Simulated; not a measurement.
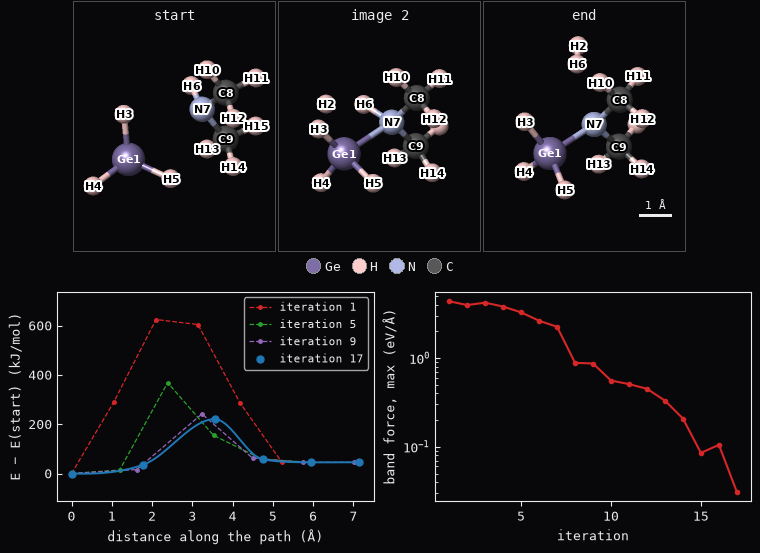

NEB run on C2H11GeN, made up at the start of GeH4 and C₂H₇N. Images are numbered from 0 (start) to 5 (end). The plot follows the band through its iterations. A ball-and-stick model, seen from a free direction.

Method: RKS BHLYP-D4/def2-SVP. Set-up: 4 movable images; climbing image.

> Judge this run.

The run is converged, with reservations. The band converged in 17 iterations. The largest component of the band force went from 4.4 to 0.031 eV/Å. The climbing image converged on the top of the path. The largest force component is 0.18 eV/Å at the start and 0.18 eV/Å at the end; unless such forces sit on atoms held in place, that end is no minimum, and the barrier measured from it can be far off. The first iteration put the highest image at 624.7 kJ/mol. Forward barrier 220.6 kJ/mol, backward barrier 175.0 kJ/mol, with image 2 at the top; the reaction energy is +45.6 kJ/mol.

Limits of the set-up: the start holds two separate molecules, 2.7 Å apart at their closest, whose relative position is a soft coordinate.

Time and hardware: a run of the calculation behind this (15 atoms in its input) took 2.4 min of wall time on 8 threads of Arm Neoverse V2. Command: `dft run in.yaml --threads 8 --pin off --events-out ev --progress --plain --max-ram 19148MiB`. The host was shared, and the program was a development build.
